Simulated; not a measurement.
# SbI₃ monolayer: how its atoms lie

SbI₃ monolayer; a = 7.227 Å in the plane. Cell and atoms were relaxed with PBEsol with D3(BJ) dispersion.

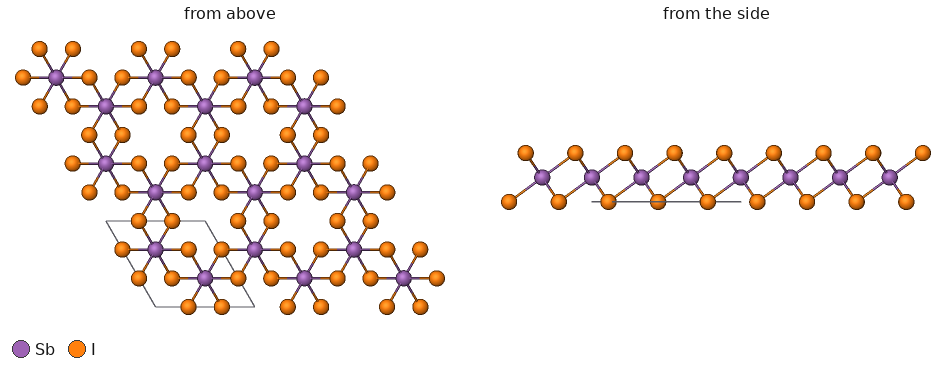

From bottom to top the planes hold I, Sb, I, and the layer measures 3.55 Å from the lowest to the highest nuclei. Each Sb has six I neighbours, 3.00 Å away, at the corners of an octahedron. Seen from above, the upper and lower neighbours of Sb show at different places, turned by about 60°, which tells the octahedron from a prism.

The run (cell relaxation, PBEsol-D3(BJ), SbI3, 8 atoms, k-mesh 6×6×1, cutoff 420 eV) took 82 s on 4 threads of Arm Neoverse V2, shared host.
